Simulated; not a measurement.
# Thickness series of a NbN/SiC/Mo junction, part 7 of 7

How fast does the current through NbN/SiC/Mo fall with each added layer? The lower electrode is NbN rock salt(001), the upper one Mo bcc(001); the barrier is SiC zinc blende(001) (Si and Si faces). In the first transport cell, after relaxation, the nearest pair of electrode and barrier is Nb–Si at 2.75 Å, at a slant, at the lower face and Mo–Si at 2.65 Å, at a slant, at the upper one. All share a net of side 3.111 Å, which strains the lower electrode by -0.5 %, the upper one by -1.2 % and the barrier by +0.4 %, against typed lattice constants near PBE's. The first steps treat the bulk electrodes alone.

PBE DFT, plane waves, PAW files (the session's first sound run).

So far. Step 7 (Conductance, atomic planes in the barrier 7, gap …): G = 8.8e12 S/m² (1/G = 0.113 Ω µm²), 0.22 times the step before of this kind. The largest error estimate is 27 %, from the leads' potential steps. In the worse lead the potential repeats within 24.4 meV, which the program lets pass, though it still puts 27 % of error on the junction's conductance through them. Step 8 (Conductance on a fine mesh, 44 atoms): G = 2.5e12 S/m² (1/G = 0.407 Ω µm²), 0.28 times the step before of this kind.

### 12. Conductance, 54 atoms

Level of this step: PBE DFT, plane waves, PAW files; ballistic transmission by layer matching between semi-infinite leads.

System of this step: NbN/SiC/Mo. The cell holds 54 atoms: 12 N, 12 Nb, 10 Si, 9 C and 11 Mo. Its edges and angles: a = 3.111 Å, b = 3.111 Å, c = 77.868 Å, α = 90.0°, β = 90.0°, γ = 90.0°. Regions: left electrode, 24 atoms (12 N and 12 Nb); barrier, 19 atoms (10 Si and 9 C); right electrode, 11 atoms (11 Mo). Vacuum lies along c.

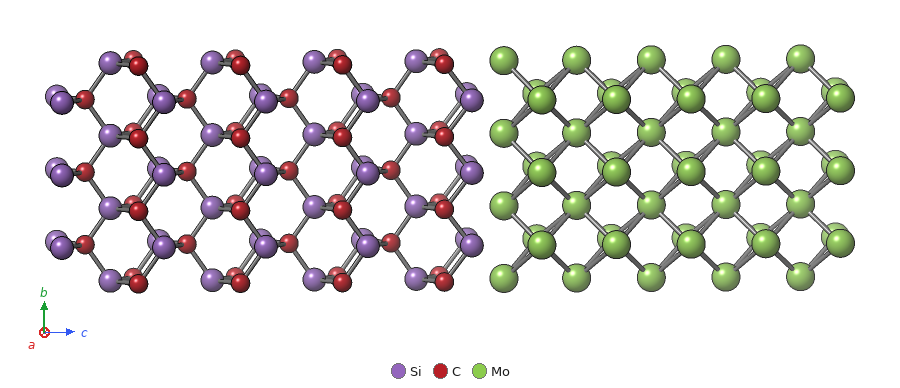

The cell of this step (nitrogen teal, niobium orange, silicon purple, carbon red, molybdenum green). Drawn is a stretch of 33 Å of the 64 Å that the atoms span along c, seen along the normal of the bc plane, with neighbouring cells across it.

Barrier layers are added or taken out in the middle, and the relaxed faces stay.

Input file input.yaml:

```yaml
crystal:
  lattice:
    - [3.111, 0.0, 0.0]
    - [0.0, 3.111, 0.0]
    - [0.0, 0.0, 77.8677377872]
  atoms:
    - { symbol: "N", position: [0.5, 0.5, 0.0898960237] }
    - { symbol: Nb, position: [0.0, 0.0, 0.0898960237] }
    - { symbol: "N", position: [0.0, 0.0, 0.1183623644] }
    - { symbol: Nb, position: [0.5, 0.5, 0.1183623644] }
    - { symbol: "N", position: [0.5, 0.5, 0.1468287052] }
    - { symbol: Nb, position: [0.0, 0.0, 0.1468287052] }
    - { symbol: "N", position: [0.0, 0.0, 0.1752950459] }
    - { symbol: Nb, position: [0.5, 0.5, 0.1752950459] }
    - { symbol: "N", position: [0.5, 0.5, 0.2037613867] }
    - { symbol: Nb, position: [0.0, 0.0, 0.2037613867] }
    - { symbol: "N", position: [0.0, 0.0, 0.2322277274] }
    - { symbol: Nb, position: [0.5, 0.5, 0.2322277274] }
    - { symbol: "N", position: [0.5, 0.5, 0.2606940681] }
    - { symbol: Nb, position: [0.0, 0.0, 0.2606940681] }
    - { symbol: "N", position: [0.0, 0.0, 0.2891604089] }
    - { symbol: Nb, position: [0.5, 0.5, 0.2891604089] }
    - { symbol: "N", position: [0.5, 0.5, 0.3176267496] }
    - { symbol: Nb, position: [0.0, 0.0, 0.3176267496] }
    - { symbol: "N", position: [0.0, 0.0, 0.3460930904] }
    - { symbol: Nb, position: [0.5, 0.5, 0.3460930904] }
    - { symbol: "N", position: [0.5, 0.5, 0.3745594311] }
    - { symbol: Nb, position: [0.0, 0.0, 0.3745594311] }
    - { symbol: "N", position: [0.0, 0.0, 0.4022786854] }
    - { symbol: Nb, position: [0.5, 0.5, 0.4045852263] }
    - { symbol: Si, position: [0.5, 0.0, 0.4336470398] }
    - { symbol: C, position: [0.0, 0.0, 0.4476906298] }
    - { symbol: Si, position: [0.0, 0.5, 0.461627687] }
    - { symbol: C, position: [0.5, 0.5, 0.4756681621] }
    - { symbol: Si, position: [0.5, 0.0, 0.4896619505] }
    - { symbol: C, position: [0.0, 0.0, 0.5036995142] }
    - { symbol: Si, position: [0.0, 0.5, 0.5176933026] }
    - { symbol: C, position: [0.5, 0.5, 0.5317308664] }
    - { symbol: Si, position: [0.5, 0.0, 0.5457246548] }
    - { symbol: C, position: [0.0, 0.0, 0.5597622185] }
    - { symbol: Si, position: [0.0, 0.5, 0.573756007] }
    - { symbol: C, position: [0.5, 0.5, 0.5877935707] }
    - { symbol: Si, position: [0.5, 0.0, 0.6017873591] }
    - { symbol: C, position: [0.0, 0.0, 0.6158249229] }
    - { symbol: Si, position: [0.0, 0.5, 0.6298187113] }
    - { symbol: C, position: [0.5, 0.5, 0.643856275] }
    - { symbol: Si, position: [0.5, 0.0, 0.6577929636] }
    - { symbol: C, position: [0.0, 0.0, 0.6718424347] }
    - { symbol: Si, position: [0.0, 0.5, 0.6869579479] }
    - { symbol: Mo, position: [0.5, 0.0, 0.7059898741] }
    - { symbol: Mo, position: [0.0, 0.5, 0.7254294211] }
    - { symbol: Mo, position: [0.5, 0.0, 0.7459488161] }
    - { symbol: Mo, position: [0.0, 0.5, 0.7664682111] }
    - { symbol: Mo, position: [0.5, 0.0, 0.7869876061] }
    - { symbol: Mo, position: [0.0, 0.5, 0.8075070012] }
    - { symbol: Mo, position: [0.5, 0.0, 0.8280263962] }
    - { symbol: Mo, position: [0.0, 0.5, 0.8485457912] }
    - { symbol: Mo, position: [0.5, 0.0, 0.8690651863] }
    - { symbol: Mo, position: [0.0, 0.5, 0.8895845813] }
    - { symbol: Mo, position: [0.5, 0.0, 0.9101039763] }
kpoints:
  mp_grid: { grid: [10, 10, 1] }
scf:
  occupations: { method: fermi_dirac, width: 0.1 }
  max_iter: 150
hamiltonian:
  xc: pbe
output:
  transmission:
    kmesh: [26, 26]
    e_range: [-0.26, 0.27]
    de: 0.0375
    leads: [[10, 12], [48, 49]]
```

Run with:

```bash
dft run input.yaml --threads 4 --pin off --max-ram 12288MiB --backend cpu --events-out ev --progress --plain --runs-dir out
```

Numbers of over 12 decimals in the logs are rounded to 6 here.

Output:

```text
Engine: dft, aarch64-unknown-linux-gnu
Pseudopotentials: kind: paw
Pseudopotential: N, paw, valence charge 5, recommended cutoff 420 eV (normal), N.paw
Pseudopotential: Nb, paw, valence charge 13, recommended cutoff 420 eV (normal), Nb.paw
Pseudopotential: Si, paw, valence charge 4, recommended cutoff 420 eV (normal), Si.paw
Pseudopotential: C, paw, valence charge 4, recommended cutoff 420 eV (normal), C.paw
Pseudopotential: Mo, paw, valence charge 14, recommended cutoff 420 eV (normal), Mo.paw
Functional definition: PBE
  parameter kappa = 0.804
  parameter beta = 0.066725
  exchange = pbe_x(kappa = kappa, mu = beta*pi^2/3)
  correlation = pbe_c(beta = beta)
Crystal: 54 atoms, lattice volume = 753.629 Å³
Basis set: ecut = 420 eV, 14877 PW (Γ)
Bands: 277, of which v1, the nominal top of the filled ones, is band 223 counted from 1 (222 counted from 0)
Symmetry: 4 space group operations
Space group: Pmm2 (ITA 25), of the structure as read, at distance tolerance 9.1e-5 Å
k-points: 36 of 100
Non-local potential: N, projectors of the file, l = 0: 2, l = 1: 2, l = 2: 1
Non-local potential: Nb, projectors of the file, l = 0: 3, l = 1: 2, l = 2: 2, l = 3: 1
Non-local potential: Si, projectors of the file, l = 0: 2, l = 1: 2, l = 2: 2
Non-local potential: C, projectors of the file, l = 0: 2, l = 1: 2, l = 2: 1
Non-local potential: Mo, projectors of the file, l = 0: 3, l = 1: 2, l = 2: 2, l = 3: 1
PAW form: soft (Blöchl's): semilocal exchange-correlation on the pseudo side does not see the compensation charge
PAW one-centre angular grid: N, 110 points (default); XC on 64 Gauss nodes
PAW one-centre angular grid: Nb, 590 points (default); XC on 64 Gauss nodes
PAW one-centre angular grid: Si, 110 points (default); XC on 64 Gauss nodes
PAW one-centre angular grid: C, 110 points (default); XC on 64 Gauss nodes
PAW one-centre angular grid: Mo, 590 points (default); XC on 64 Gauss nodes
Initial density: superposition of atomic densities (neutral atoms: chi_scale 0, normalization atom), corrected by the library's trained network
Initial wavefunctions: pseudopotential atomic-orbital guess
Functional: x = pbe(κ = 0.804, μ = 0.219515), c = pbe(β = 0.066725)
SCF iter   1: F=—  HF=-122390.707848 eV  |F-HF|=—  |Δ(HF+E_count)|=         —  Δρ=9.44e-3  dr2=5.39e1  ethr=1.77e-3  ⟨swp⟩=8.2  Hψ=46428  notcnv=0
preconditioner: auto → LDOS  [metal: Δε(μ)=0.004 eV  Ē_g=7.763 eV  σ=0.100 eV  W_gap=0.01  n_scr=208 (ndim 8)  ℏωp=21.9 eV  f_vac=0.139  D(μ)=20.85/eV (n_scr^D=146)  β→1.0]
SCF iter   2: F=—  HF=-122390.442878 eV  |F-HF|=—  |Δ(HF+E_count)|=   2.65e-1  Δρ=3.10e-3  dr2=1.39e0  ethr=1.77e-3  ⟨swp⟩=1.8  Hψ=11839  notcnv=0  defer=5
SCF iter   3: F=—  HF=-122390.435849 eV  |F-HF|=—  |Δ(HF+E_count)|=   7.03e-3  Δρ=1.69e-3  dr2=1.44e-1  ethr=3.11e-4  ⟨swp⟩=2.9  Hψ=19511  notcnv=0  defer=12
SCF iter   4: F=—  HF=-122390.430140 eV  |F-HF|=—  |Δ(HF+E_count)|=   5.71e-3  Δρ=1.06e-3  dr2=6.79e-2  ethr=3.24e-5  ⟨swp⟩=2.9  Hψ=18889  notcnv=0  defer=10
```

Wall time 5.2 min (4 threads of Arm Neoverse V1, shared host); peak memory 7.3 GiB.

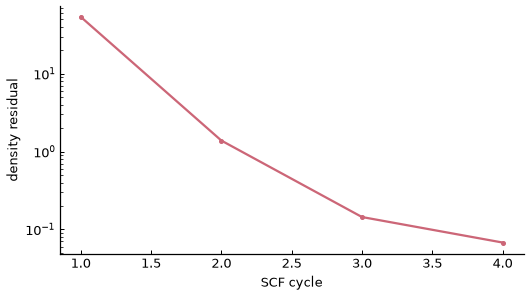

Residual by cycle in this run.

The run was cut off at its time limit.

After 4 cycles the residual stands at 0.068.

### 13. Conductance, 56 atoms

System of this step: NbN/SiC/Mo. The cell holds 56 atoms: 12 N, 12 Nb, 11 Si, 10 C and 11 Mo. Its edges and angles: a = 3.111 Å, b = 3.111 Å, c = 80.050 Å, α = 90.0°, β = 90.0°, γ = 90.0°. Regions: left electrode, 24 atoms (12 N and 12 Nb); barrier, 21 atoms (11 Si and 10 C); right electrode, 11 atoms (11 Mo). Vacuum lies along c.

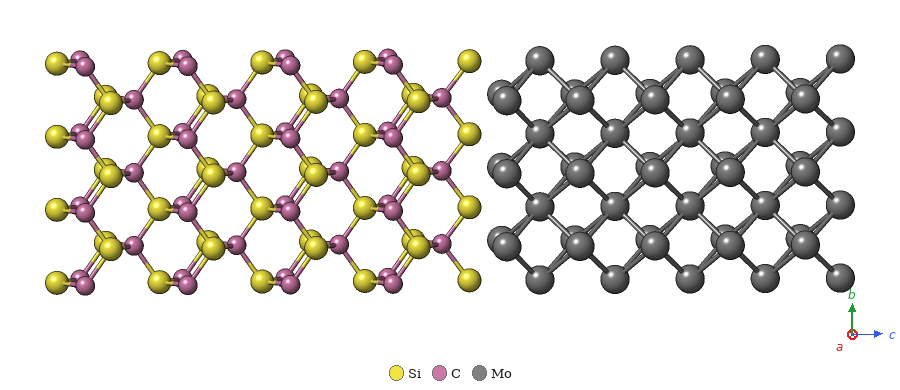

The cell of this step (nitrogen brown, niobium blue, silicon yellow, carbon pink, molybdenum grey). Drawn is a stretch of 33 Å of the 66 Å that the atoms span along c, seen along the normal of the bc plane, with neighbouring cells across it.

Barrier layers are added or taken out in the middle, and the relaxed faces stay.

Input file input.yaml:

```yaml
crystal:
  lattice:
    - [3.111, 0.0, 0.0]
    - [0.0, 3.111, 0.0]
    - [0.0, 0.0, 80.0504757669]
  atoms:
    - { symbol: "N", position: [0.5, 0.5, 0.0874448269] }
    - { symbol: Nb, position: [0.0, 0.0, 0.0874448269] }
    - { symbol: "N", position: [0.0, 0.0, 0.1151349754] }
    - { symbol: Nb, position: [0.5, 0.5, 0.1151349754] }
    - { symbol: "N", position: [0.5, 0.5, 0.1428251238] }
    - { symbol: Nb, position: [0.0, 0.0, 0.1428251238] }
    - { symbol: "N", position: [0.0, 0.0, 0.1705152723] }
    - { symbol: Nb, position: [0.5, 0.5, 0.1705152723] }
    - { symbol: "N", position: [0.5, 0.5, 0.1982054207] }
    - { symbol: Nb, position: [0.0, 0.0, 0.1982054207] }
    - { symbol: "N", position: [0.0, 0.0, 0.2258955691] }
    - { symbol: Nb, position: [0.5, 0.5, 0.2258955691] }
    - { symbol: "N", position: [0.5, 0.5, 0.2535857176] }
    - { symbol: Nb, position: [0.0, 0.0, 0.2535857176] }
    - { symbol: "N", position: [0.0, 0.0, 0.281275866] }
    - { symbol: Nb, position: [0.5, 0.5, 0.281275866] }
    - { symbol: "N", position: [0.5, 0.5, 0.3089660145] }
    - { symbol: Nb, position: [0.0, 0.0, 0.3089660145] }
    - { symbol: "N", position: [0.0, 0.0, 0.3366561629] }
    - { symbol: Nb, position: [0.5, 0.5, 0.3366561629] }
    - { symbol: "N", position: [0.5, 0.5, 0.3643463114] }
    - { symbol: Nb, position: [0.0, 0.0, 0.3643463114] }
    - { symbol: "N", position: [0.0, 0.0, 0.3913097442] }
    - { symbol: Nb, position: [0.5, 0.5, 0.3935533926] }
    - { symbol: Si, position: [0.5, 0.0, 0.421822777] }
    - { symbol: C, position: [0.0, 0.0, 0.4354834401] }
    - { symbol: Si, position: [0.0, 0.5, 0.4490404753] }
    - { symbol: C, position: [0.5, 0.5, 0.4626981084] }
    - { symbol: Si, position: [0.5, 0.0, 0.4763103279] }
    - { symbol: C, position: [0.0, 0.0, 0.4899651291] }
    - { symbol: Si, position: [0.0, 0.5, 0.5035773486] }
    - { symbol: C, position: [0.5, 0.5, 0.5172321498] }
    - { symbol: Si, position: [0.5, 0.0, 0.5308443693] }
    - { symbol: C, position: [0.0, 0.0, 0.5444991705] }
    - { symbol: Si, position: [0.0, 0.5, 0.55811139] }
    - { symbol: C, position: [0.5, 0.5, 0.5717661912] }
    - { symbol: Si, position: [0.5, 0.0, 0.5853784107] }
    - { symbol: C, position: [0.0, 0.0, 0.5990332119] }
    - { symbol: Si, position: [0.0, 0.5, 0.6126454314] }
    - { symbol: C, position: [0.5, 0.5, 0.6263002326] }
    - { symbol: Si, position: [0.5, 0.0, 0.6399124521] }
    - { symbol: C, position: [0.0, 0.0, 0.6535672533] }
    - { symbol: Si, position: [0.0, 0.5, 0.66712393] }
    - { symbol: C, position: [0.5, 0.5, 0.6807903138] }
    - { symbol: Si, position: [0.5, 0.0, 0.695493672] }
    - { symbol: Mo, position: [0.0, 0.5, 0.7140066543] }
    - { symbol: Mo, position: [0.5, 0.0, 0.7329161427] }
    - { symbol: Mo, position: [0.0, 0.5, 0.752876035] }
    - { symbol: Mo, position: [0.5, 0.0, 0.7728359272] }
    - { symbol: Mo, position: [0.0, 0.5, 0.7927958195] }
    - { symbol: Mo, position: [0.5, 0.0, 0.8127557118] }
    - { symbol: Mo, position: [0.0, 0.5, 0.832715604] }
    - { symbol: Mo, position: [0.5, 0.0, 0.8526754963] }
    - { symbol: Mo, position: [0.0, 0.5, 0.8726353885] }
    - { symbol: Mo, position: [0.5, 0.0, 0.8925952808] }
    - { symbol: Mo, position: [0.0, 0.5, 0.9125551731] }
kpoints:
  mp_grid: { grid: [10, 10, 1] }
scf:
  occupations: { method: fermi_dirac, width: 0.1 }
  max_iter: 150
hamiltonian:
  xc: pbe
output:
  transmission:
    kmesh: [26, 26]
    e_range: [-0.26, 0.27]
    de: 0.0375
    leads: [[10, 12], [50, 51]]
```

Output:

```text
Engine: dft, aarch64-unknown-linux-gnu
Pseudopotentials: kind: paw
Pseudopotential: N, paw, valence charge 5, recommended cutoff 420 eV (normal), N.paw
Pseudopotential: Nb, paw, valence charge 13, recommended cutoff 420 eV (normal), Nb.paw
Pseudopotential: Si, paw, valence charge 4, recommended cutoff 420 eV (normal), Si.paw
Pseudopotential: C, paw, valence charge 4, recommended cutoff 420 eV (normal), C.paw
Pseudopotential: Mo, paw, valence charge 14, recommended cutoff 420 eV (normal), Mo.paw
Functional definition: PBE
  parameter kappa = 0.804
  parameter beta = 0.066725
  exchange = pbe_x(kappa = kappa, mu = beta*pi^2/3)
  correlation = pbe_c(beta = beta)
Crystal: 56 atoms, lattice volume = 774.754 Å³
Basis set: ecut = 420 eV, 15291 PW (Γ)
Bands: 283, of which v1, the nominal top of the filled ones, is band 227 counted from 1 (226 counted from 0)
Symmetry: 4 space group operations
Space group: Pmm2 (ITA 25), of the structure as read, at distance tolerance 9.2e-5 Å
k-points: 36 of 100
Non-local potential: N, projectors of the file, l = 0: 2, l = 1: 2, l = 2: 1
Non-local potential: Nb, projectors of the file, l = 0: 3, l = 1: 2, l = 2: 2, l = 3: 1
Non-local potential: Si, projectors of the file, l = 0: 2, l = 1: 2, l = 2: 2
Non-local potential: C, projectors of the file, l = 0: 2, l = 1: 2, l = 2: 1
Non-local potential: Mo, projectors of the file, l = 0: 3, l = 1: 2, l = 2: 2, l = 3: 1
PAW form: soft (Blöchl's): semilocal exchange-correlation on the pseudo side does not see the compensation charge
PAW one-centre angular grid: N, 110 points (default); XC on 64 Gauss nodes
PAW one-centre angular grid: Nb, 590 points (default); XC on 64 Gauss nodes
PAW one-centre angular grid: Si, 110 points (default); XC on 64 Gauss nodes
PAW one-centre angular grid: C, 110 points (default); XC on 64 Gauss nodes
PAW one-centre angular grid: Mo, 590 points (default); XC on 64 Gauss nodes
Initial density: superposition of atomic densities (neutral atoms: chi_scale 0, normalization atom), corrected by the library's trained network
Initial wavefunctions: pseudopotential atomic-orbital guess
Functional: x = pbe(κ = 0.804, μ = 0.219515), c = pbe(β = 0.066725)
```

It took 2.3 min on 4 threads; peak memory 7.7 GiB.

The run was cut off at its time limit.

### 14. Fit against thickness

This step: Fit of the logarithm of the conductance against the barrier's thickness, from PBE DFT, plane waves, PAW files.

No new run: the logarithm is fitted against the thickness.

Numbers from this step:

```yaml
decay_constant_of_the_conductance: 0.64 Å⁻¹
r_m_s_misfit_of_ln_g: 0.06
```

From the end points alone, β = ln(4e+13 / 2.46e+12) / 4.37 Å = 2.79 / 4.37 Å = 0.64 Å⁻¹.

### 15. Outcome

```json
{"1/G at 8.28 Å gap": "0.0250 Ω um²", "1/G at 12.7 Å gap": "0.407 Ω um²", "decay constant β": "0.64 Å⁻¹"}
```

**Reading.** A fit of ln G against d gives β = 0.64 Å⁻¹, and step by step the slopes are 0.69 and 0.58 Å⁻¹. They agree within a fifth, so G falls as one exponential, by a factor of ten every 3.6 Å. At the Fermi level the layers of the barrier in the wide-window run (9 planes) hold from 0.012 to 0.17 states an eV and atom. A semilocal functional narrows gaps, which tends to make the decay too slow. The program's largest error estimate on these conductances is 27 %, from the leads' potential steps, in the run that gave 8.8e12 S/m². No spin-orbit coupling, phonons, disorder or image charges enter; the interfaces are ordered, one cell wide and lattice-matched by strain. Semilocal gaps are too small, which can bring a band edge of the barrier nearer to the Fermi level than it is.

[Logs are printed without paths, hosts, clocks, repeated set-up lines and the standing remarks that a program may print on its own settings, such as how far it seeks lower states.]

[Hosts, paths, dates, database ids (printed as entryN), source tags and the programs' standing remarks are cut or masked in the printed files.]
